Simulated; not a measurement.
# Single-point calculation, with input and output: Sr3Ta

Sr3Ta (P6₃/mmc, 8 atoms in the cell), computed with DFT PBE, scalar-relativistic, plane waves, PAW, no spin polarisation.

The structure was made by swapping elements on the sites of another compound; it need not be a known phase. It belongs to a series of runs on one base structure; here: Ni3Sn (D0_19) type (P6_3/mmc, No. 194). Figures and captions count atoms from 1; the log counts them from 0 in places.

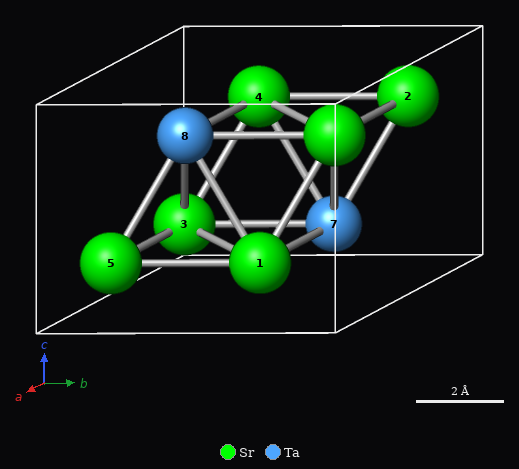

*The structure (ball-and-stick view of the cell of the calculation, seen at an oblique angle; atoms are numbered from 1 in the order of the input).*

Near neighbours in the crystal (not all of them lie inside the picture): Sr has 8 Sr at 3.43 to 3.48 Å and 4 Ta at 3.43 to 3.47 Å; Ta has 12 Sr at 3.43 to 3.47 Å.

## Input file
```yaml
crystal:
  lattice:
    - [6.9381166473, 0.0, 0.0]
    - [-3.4690583236, 6.008585271, 0.0]
    - [0.0, 0.0, 5.5689091075]
  atoms:
    - { symbol: Sr, position: [0.833, 0.666, 0.25] }
    - { symbol: Sr, position: [0.167, 0.833, 0.75] }
    - { symbol: Sr, position: [0.334, 0.167, 0.25] }
    - { symbol: Sr, position: [0.167, 0.334, 0.75] }
    - { symbol: Sr, position: [0.833, 0.167, 0.25] }
    - { symbol: Sr, position: [0.666, 0.833, 0.75] }
    - { symbol: Ta, position: [0.3333333333, 0.6666666667, 0.25] }
    - { symbol: Ta, position: [0.6666666667, 0.3333333333, 0.75] }
basis:
  ecutwfc: 420
kpoints:
  mp_grid: { grid: [3, 3, 4] }
hamiltonian:
  xc: pbe
scf:
  occupations: { method: gaussian, width: 0.1 }
  lower_state_search: "off"
output:
  forces: true
  stress: true
  eigenvalues: true
```

Hardware: 1 thread of Intel Xeon (Granite Rapids), 192 GiB of memory available, shared host.

Launch command:
```bash
dft run input.yaml --threads 1 --pin off --max-ram 2560MiB --backend cpu --events-out ev --progress --plain --runs-dir out
```

## What the program printed
```
Engine: dft, x86_64-unknown-linux-gnu
Pseudopotentials: kind: paw
Pseudopotential: Sr, paw, valence charge 10, recommended cutoff 420 eV (normal), Sr.paw
Pseudopotential: Ta, paw, valence charge 13, recommended cutoff 420 eV (normal), Ta.paw
Functional definition: PBE
  parameter kappa = 0.804
  parameter beta = 0.06672455060314922
  exchange = pbe_x(kappa = kappa, mu = beta*pi^2/3)
  correlation = pbe_c(beta = beta)
Crystal: 8 atoms, lattice volume = 232.158 Å³
Basis set: ecut = 420 eV, 4489 PW (Γ), exchange–correlation on 96×96×80 points (8 copies of the dense FFT grid, shifted against one another)
Bands: 52, of which v1, the nominal top of the filled ones, is band 43 counted from 1 (42 counted from 0)
Symmetry: 24 space group operations
Space group: P63/mmc (ITA 194), of the structure as read, at distance tolerance 6.1e-5 Å
k-points: 9 of 36
Non-local potential: Sr, projectors of the file, l = 0: 3, l = 1: 2, l = 2: 2
Non-local potential: Ta, projectors of the file, l = 0: 3, l = 1: 2, l = 2: 2, l = 3: 1
PAW form: soft (Blöchl's): semilocal exchange-correlation on the pseudo side does not see the compensation charge
PAW one-centre angular grid: Sr, 110 points (default); XC on 64 Gauss nodes
PAW one-centre angular grid: Ta, 590 points (default); XC on 64 Gauss nodes
Initial density: superposition of atomic densities (neutral atoms: chi_scale 0, normalization atom), corrected by the library's trained network
Initial wavefunctions: pseudopotential atomic-orbital guess
Functional: x = pbe(κ = 0.804, μ = 0.2195149727645171), c = pbe(β = 0.06672455060314922)
SCF iter   1: F=—  HF=-41120.403630 eV  |F-HF|=—  |Δ(HF+E_count)|=         —  Δρ=2.88e-3  dr2=2.44e-2  ethr=1.77e-3  ⟨swp⟩=11.3  Hψ=2446  notcnv=0
preconditioner: auto → Kerker (q_TF=auto, 2.312 Å⁻¹)  [metal: Δε(μ)=0.013 eV  Ē_g=11.969 eV  σ=0.100 eV  W_gap=0.07  n_scr=46 (ndim 8)  ℏωp=18.6 eV  f_vac=0.000  D(μ)=12.85/eV (n_scr^D=136)]
SCF iter   2: F=—  HF=-41120.403188 eV  |F-HF|=—  |Δ(HF+E_count)|=   4.42e-4  Δρ=1.35e-3  dr2=6.01e-3  ethr=2.84e-5  ⟨swp⟩=1.9  Hψ=619  notcnv=0
SCF iter   3: F=—  HF=-41120.403341 eV  |F-HF|=—  |Δ(HF+E_count)|=   1.53e-4  Δρ=6.78e-4  dr2=1.36e-3  ethr=6.99e-6  ⟨swp⟩=1.0  Hψ=456  notcnv=0
SCF iter   4: F=—  HF=-41120.403419 eV  |F-HF|=—  |Δ(HF+E_count)|=   7.84e-5  Δρ=1.33e-4  dr2=7.41e-5  ethr=1.58e-6  ⟨swp⟩=2.6  Hψ=774  notcnv=0
SCF iter   5: F=—  HF=-41120.403246 eV  |F-HF|=—  |Δ(HF+E_count)|=   1.73e-4  Δρ=2.97e-5  dr2=3.01e-6  ethr=8.61e-8  ⟨swp⟩=2.0  Hψ=523  notcnv=0
SCF iter   6: F=—  HF=-41120.403246 eV  |F-HF|=—  |Δ(HF+E_count)|=   1.56e-7  Δρ=7.07e-6  dr2=2.70e-7  ethr=3.50e-9  ⟨swp⟩=2.2  Hψ=640  notcnv=0
SCF iter   7: F=-41120.403246 eV  HF=-41120.403246 eV  |F-HF|=1.80e-8  |Δ(HF+E_count)|=   1.17e-8  Δρ=1.94e-6  dr2=2.55e-8  ethr=1.16e-10  ⟨swp⟩=11.6  Hψ=2190  notcnv=0
SCF 1 converged in 7 iterations: F = -41120.403246 eV  dr2 = 2.55e-8
  greatest PAW one-centre occupation: 0.999 electrons in one spin orbital (limit 2), on the Ta atom at site 7 (counted from 0), in its partial waves of l = 0
```

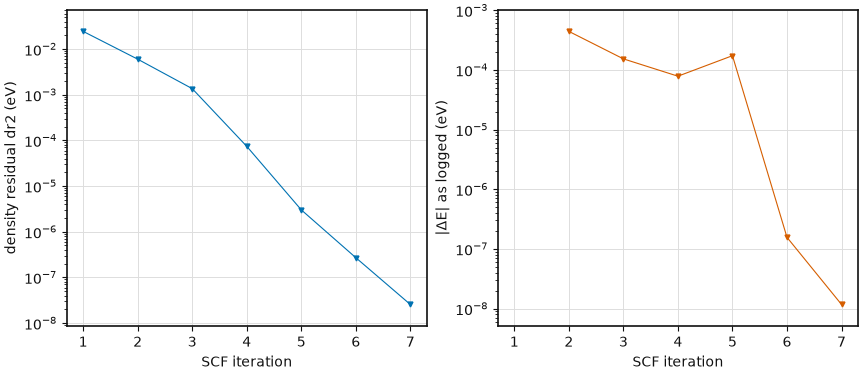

*Convergence of the self-consistent field: density residual dr2 and size of the energy change against the SCF iteration.*

The residual falls at every step.

```
SCF converged after 7 iterations
Free energy (F): -41120.403246 eV
Harris-Foulkes:  -41120.403246 eV  (|F-HF|=1.80e-8)
Internal energy: -41120.339022 eV  (E = F + TS)
E sigma→0 (E₀):  -41120.371134 eV
Entropy (-TS):   -0.064225 eV (-8.028 meV/atom)
Fermi energy:    10.643335 eV
--- Per-component energies (eV) ---
  E_band       = -835.417674
  E_kinetic    = 2212.099442
  E_local      = -5240.202936  (includes V_loc(G=0)·N_el)
  E_nonlocal   = 1246.220102
  E_hartree    = 1395.554944
  E_xc         = -1475.409988
  E_vxc        = -1379.194844  (∫ρ·V_xc dr)
  E_paw        = -32959.671518  (= ΣΔE_a)
  E_vpaw       = -465.444640  (= ΣTr[D̂ρ^β])
  E_aug_tail   = 0.000301  (compensation charges beyond the density's cutoff)
  E_ewald      = -6298.929367
  E_smearing   = -0.064225  (= −TS)
  E_closure    = 0.000000  (closes the sum)
  Σ components = -41120.403246   (vs F -41120.403246, Δ=0.00e0)
--- Forces (eV/Å), atoms counted from 1 ---
  atom   1  Sr    -0.00000000    -0.80200387     0.00000000
  atom   2  Sr     0.69455573    -0.40100194     0.00000000
  atom   3  Sr     0.69455573     0.40100194    -0.00000000
  atom   4  Sr     0.00000000     0.80200387    -0.00000000
  atom   5  Sr    -0.69455573     0.40100194    -0.00000000
  atom   6  Sr    -0.69455573    -0.40100194     0.00000000
  atom   7  Ta    -0.00000000     0.00000000    -0.00000000
  atom   8  Ta     0.00000000    -0.00000000     0.00000000
  max |Σ_I F_I| component: 1.67e-16 eV/Å
--- Stress (GPa, compression-positive) ---
        8.307291      -0.000000       0.000000
       -0.000000       8.307291      -0.000000
        0.000000      -0.000000       8.107450
  P = ⅓ Tr σ = 8.2407 GPa (82.407 kbar)
--- Band table (eV; the first three rows and the last of 9) ---
  k-point 0: bands = ["-57.3273", "-57.3273", "-24.5244", "-24.3860", "-24.3860", "-24.3710", "-24.3124", "-24.3124", "-23.8207", "-23.8207", "-23.8194", "-23.8194", "-23.7781", "-23.7766", "-7.3053", "-7.1332", "-7.0297", "-6.7862", "-6.7862", "-6.7407", "-6.7407", "-6.7230", "-6.7230", "-6.3893", "-6.2667", "-6.2667", "-6.1634", "-6.1634", "-6.1296", "-6.1296", "-6.1212", "-6.0458", "5.9063", "7.9641", "9.2986", "9.4454", "9.4505", "9.4505", "9.5165", "9.5165", "9.7586", "9.7586", "10.0120", "11.1098", "11.3109", "11.3109", "11.4255", "11.4255", "12.3923", "12.3923", "12.5195", "12.5406"]
  k-point 1: bands = ["-57.3273", "-57.3273", "-24.5053", "-24.3975", "-24.3741", "-24.3741", "-24.3220", "-24.3220", "-23.8219", "-23.8219", "-23.8208", "-23.8208", "-23.7739", "-23.7735", "-7.2820", "-7.1893", "-6.9553", "-6.9553", "-6.8759", "-6.8332", "-6.8332", "-6.4792", "-6.4792", "-6.3409", "-6.2666", "-6.2562", "-6.2562", "-6.1649", "-6.1649", "-6.1046", "-6.1046", "-6.0981", "6.3538", "7.7659", "9.0884", "9.0884", "9.1052", "9.4152", "9.4865", "9.4865", "10.4356", "10.4567", "10.4567", "10.6726", "10.6726", "10.8245", "11.7469", "12.0962", "12.0962", "12.4697", "12.4697", "12.7839"]
  k-point 2: bands = ["-57.3273", "-57.3273", "-24.4549", "-24.4549", "-24.3469", "-24.3469", "-24.3469", "-24.3469", "-23.8227", "-23.8227", "-23.8227", "-23.8227", "-23.7701", "-23.7701", "-7.2359", "-7.2359", "-6.9695", "-6.9695", "-6.9695", "-6.9695", "-6.5828", "-6.5828", "-6.2810", "-6.2810", "-6.2810", "-6.2810", "-6.2215", "-6.2215", "-6.1382", "-6.1382", "-6.1382", "-6.1382", "7.2889", "7.2889", "8.9603", "8.9603", "9.1907", "9.1907", "9.1907", "9.1907", "10.6245", "10.6245", "10.6279", "10.6279", "10.6279", "10.6279", "12.4914", "12.4914", "12.7561", "12.7561", "12.7561", "12.7561"]
  k-point 8: bands = ["-57.3273", "-57.3273", "-24.4076", "-24.4076", "-24.4025", "-24.4025", "-24.3470", "-24.3470", "-23.8191", "-23.8191", "-23.8186", "-23.8186", "-23.7690", "-23.7690", "-6.9492", "-6.9492", "-6.9289", "-6.9289", "-6.9156", "-6.9156", "-6.6050", "-6.6050", "-6.4865", "-6.4865", "-6.3509", "-6.3509", "-6.3334", "-6.3334", "-6.2002", "-6.2002", "-6.1361", "-6.1361", "8.0792", "8.0792", "9.3441", "9.3441", "9.4594", "9.4594", "10.2910", "10.2910", "10.4441", "10.4441", "10.6889", "10.6889", "10.8428", "10.8428", "10.9812", "10.9812", "11.7503", "11.7503", "11.9413", "11.9413"]
```

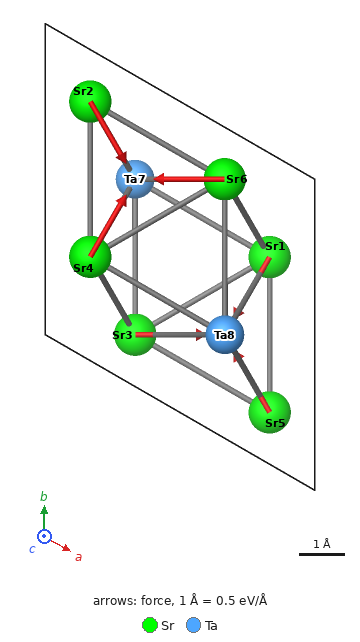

*Forces on the atoms as red arrows (ball-and-stick view of the cell of the calculation, along the c axis; atoms are numbered from 1 in the order of the input).*

The largest act on all 6 Sr atoms (0.80 eV/Å). The geometry is not a stationary point of this energy.

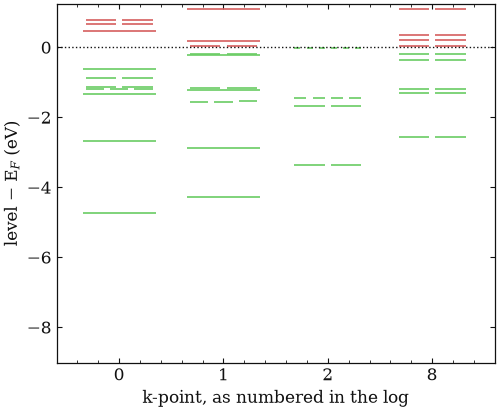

*Kohn–Sham levels near the Fermi level (dotted) at the few k-points that the log prints; levels within 0.02 eV of each other stand side by side.*

The system is metallic on the full mesh.

## Key numbers

```json
{"quantity": "outcome", "value": "converged"}
{"quantity": "space group (tolerance 0.01 Å)", "value": "P6₃/mmc (194)"}
{"quantity": "electrons treated", "value": "86"}
{"quantity": "free energy", "value": "−41120.4032 eV"}
{"quantity": "Fermi energy", "value": "10.643 eV"}
{"quantity": "gap on the k-point mesh", "value": "none (metallic)"}
{"quantity": "pressure", "value": "8.24 GPa"}
{"quantity": "largest force (length of the vector)", "value": "0.802 eV/Å"}
{"quantity": "wall time", "value": "3.2 s"}
{"quantity": "peak memory", "value": "0.52 GiB"}
```

Spin–orbit coupling is left out, which matters for Ta. The cell is under a pressure of 8.2 GPa at this level, so it is not at its equilibrium volume.
